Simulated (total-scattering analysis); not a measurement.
# G(r) of liquid C

The sample is liquid C at 7800 K, 64 atoms in a periodic box. The method: ab initio molecular dynamics, DFT, PBE, plane waves, PAW, Nose-Hoover chain, no spin, fixed volume, run in the unnamed code. The density is 2.90 g/cm³, the mean pressure 50.6 GPa. All curves are averages over 1.1 ps. Such a short run of a small cell gives bond lengths well, but not slow rearrangements or the number of rare bonds. It starts from the last frame of a classical run.

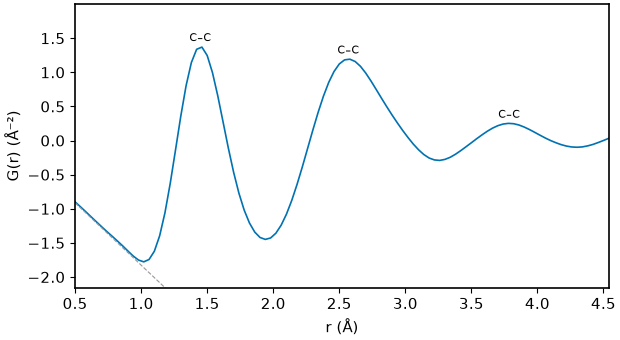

The first peak marks the nearest neighbours, whose g(r) is highest at 1.40 Å; up to the first minimum of g(r), at 1.92 Å, there are 3.3 of them. g(r) is still 0.6 there, so the count depends on where the shell is taken to end. At small r no two atoms meet, and G(r) follows −4πρ₀r (dashed) with ρ₀ = 0.1454 atoms per Å³. Measured curves are checked by that slope. The curve includes the broadening of a measurement up to Q = 20 Å⁻¹ with a Lorch window.

Values given without a source come from calculations.

Measured cost: 67 min on 4 threads of Arm Neoverse V2, shared host (unnamed code, dynamics of 2027 steps, PBE, C, 64 atoms, k-mesh 1×1×1, cutoff 420 eV).
